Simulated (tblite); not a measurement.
# C3H6B− (SMILES [BH3-]C#CC): GFN1-xTB

What is the vertical ionisation energy of C3H6B− at GFN1-xTB? Input form: an ASE script.

Program for the calculation: tblite 0.8.0.

### Step 1. The molecule

C3H6B− has 10 atoms, charge -1, and is taken as a singlet. As SMILES, `[BH3-]C#CC`. The shape is that of a GFN2-xTB optimisation.

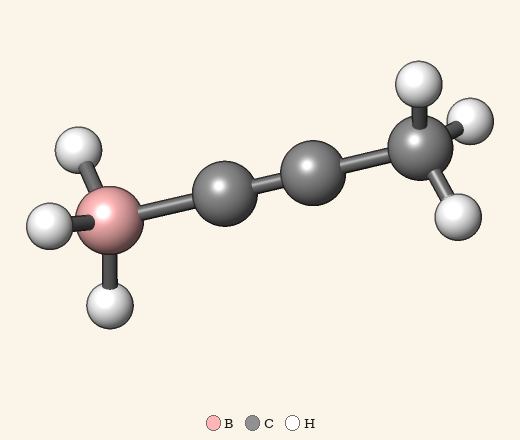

Viewed from a chosen angle; boron pink, carbon grey, hydrogen white.

### Step 2. Energy and gradient at GFN1-xTB

File xtb_job.py:

```python
"""GFN1-xTB energy and gradient with ASE"""
import json
import numpy as np
from ase import Atoms
from ase.units import Bohr
from tblite.ase import TBLite
from ase.units import Hartree
from ase.units import Debye

atoms = Atoms(["B", "C", "C", "C", "H", "H", "H", "H", "H", "H"], positions=Bohr * np.array([
    [-2.665100, 2.202041, -2.059046],
    [-0.697196, 0.567844, -0.535889],
    [0.811675, -0.679527, 0.631187],
    [2.649868, -2.189645, 2.045893],
    [-3.990365, 0.807140, -3.360046],
    [-4.006560, 3.378622, -0.570584],
    [-1.531699, 3.697325, -3.429513],
    [4.174840, -2.854431, 0.809729],
    [3.505442, -1.078334, 3.571734],
    [1.749074, -3.851054, 2.896553],
]))
start = atoms.get_positions()

atoms.calc = TBLite(method="GFN1-xTB", charge=-1, accuracy=0.1, spin_polarization=1.0)
print(f"E: {atoms.get_potential_energy() / Hartree:.6f} Eh")
print(f"Dipole: {np.linalg.norm(atoms.get_dipole_moment()) / Debye:.4f} D")
print("Charges:", np.round(atoms.get_charges(), 4))
print("Forces (eV/angstrom):")
for a, F in zip(atoms, atoms.get_forces()):
    print(f"{a.symbol:<2} {F[0]:11.6f} {F[1]:11.6f} {F[2]:11.6f}")
json.dump(dict(energy=atoms.get_potential_energy(), forces=atoms.get_forces().tolist(), dipole=atoms.get_dipole_moment().tolist(), charges=atoms.get_charges().tolist(),
               symbols=atoms.get_chemical_symbols(), start=start.tolist(), final=atoms.positions.tolist()), open("results.json", "w"))
```

The run is started by

```sh
$ python xtb_job.py
```

The program printed:

```text
------------------------------------------------------------
  cycle        total energy    energy error   density error
------------------------------------------------------------
      1     -11.07860690901  -1.1288565E+01   4.6339704E-01
      2     -11.10624722622  -2.7640317E-02   2.8540990E-01
      3     -11.10428499828   1.9622279E-03   6.7012653E-02
      4     -11.10956080056  -5.2758023E-03   8.5154934E-03
      5     -11.10969544231  -1.3464175E-04   1.6862656E-03
      6     -11.10969931813  -3.8758262E-06   2.1733105E-04
      7     -11.10969940869  -9.0559599E-08   4.5641809E-05
      8     -11.10969940982  -1.1233450E-09   5.6874220E-06
      9     -11.10969940987  -5.5417004E-11   8.1084922E-07
------------------------------------------------------------

 total:                                   0.008 sec
E: -11.109699 Eh
Dipole: 7.5116 D
Charges: [-0.1588 -0.082  -0.2061 -0.0448 -0.161  -0.1611 -0.161  -0.0084 -0.0084
 -0.0085]
Forces (eV/angstrom):
B    -0.016044    0.018573   -0.002108
C    -0.362311    0.302238   -0.284347
C     0.071314   -0.054661    0.048379
C     0.110564   -0.094851    0.091514
H     0.082828    0.048665    0.074145
H     0.083609   -0.072180   -0.060828
H    -0.038049   -0.091131    0.081206
H     0.022928   -0.018560    0.013517
H     0.025205   -0.015365    0.020710
H     0.019956   -0.022727    0.017812
```

Run time: 0.23 s. Hardware: 1 thread of Intel Xeon at 2.70GHz, shared host.

### Step 3. Doublet neutral C3H6B, same level

File start.xyz:

```xyz
10

B     -1.410310     1.165270    -1.089600
C     -0.368940     0.300490    -0.283580
C      0.429520    -0.359590     0.334010
C      1.402250    -1.158710     1.082640
H     -2.111610     0.427120    -1.778060
H     -2.120180     1.787890    -0.301940
H     -0.810540     1.956540    -1.814820
H      2.209230    -1.510500     0.428490
H      1.855000    -0.570630     1.890080
H      0.925570    -2.037890     1.532790
```

File job.py:

```python
import json
import numpy as np
from ase.io import read
from tblite.ase import TBLite
from ase.units import Debye

atoms = read("start.xyz")
start = atoms.get_positions()

atoms.calc = TBLite(
    method="GFN1-xTB",
    charge=0,
    multiplicity=2,
    accuracy=0.1,
    spin_polarization=1.0,
    verbosity=0,
)
print(f"E: {atoms.get_potential_energy():.6f} eV")
print(f"Dipole: {np.linalg.norm(atoms.get_dipole_moment()) / Debye:.4f} D")
print("Charges:", np.round(atoms.get_charges(), 4))
print("Forces (eV/angstrom):")
for a, F in zip(atoms, atoms.get_forces()):
    print(f"{a.symbol:<2} {F[0]:11.6f} {F[1]:11.6f} {F[2]:11.6f}")
json.dump(dict(energy=atoms.get_potential_energy(), forces=atoms.get_forces().tolist(), dipole=atoms.get_dipole_moment().tolist(), charges=atoms.get_charges().tolist(),
               symbols=atoms.get_chemical_symbols(), start=start.tolist(), final=atoms.positions.tolist()), open("results.json", "w"))
```

The run is started by

```sh
$ python job.py
```

The program printed:

```text
E: -294.103061 eV
Dipole: 2.5851 D
Charges: [ 0.0156 -0.0607  0.0033 -0.0607 -0.0185 -0.0173 -0.0183  0.0523  0.0522
  0.0521]
Forces (eV/angstrom):
B     0.899177   -0.744717    0.690739
C    -1.991449    1.650211   -1.540542
C     1.449088   -1.189040    1.110992
C    -0.117147    0.090909   -0.082749
H     0.133549    0.274295    0.149300
H     0.138141   -0.122815   -0.289070
H    -0.249957   -0.173764    0.163674
H    -0.144204    0.086476    0.018181
H    -0.104595   -0.008578   -0.127549
H    -0.012604    0.137022   -0.092976
```

Run time: 1.1 s. Hardware: 1 thread of Intel Xeon at 2.70GHz, shared host.

### Step 4. Outcome

Level: GFN1-xTB.

```
                                           quantity         value
                       singlet C3H6B−: total energy  -11.10970 Eh
           singlet C3H6B−: largest force on an atom    0.551 eV/Å
                doublet neutral C3H6B: total energy  -10.80809 Eh
               doublet neutral C3H6B: dipole moment        2.59 D
    doublet neutral C3H6B: largest force on an atom    3.010 eV/Å
vertical ionisation energy (to the doublet neutral)      8.207 eV
```

What this shows: Removing an electron at fixed nuclei costs 8.21 eV (792 kJ/mol). The largest force (singlet C3H6B−) is 0.55 eV/Å: the shape isn't a stationary point for this species at this level. No empirical shift is applied, and without it xTB methods put this difference several eV too high.
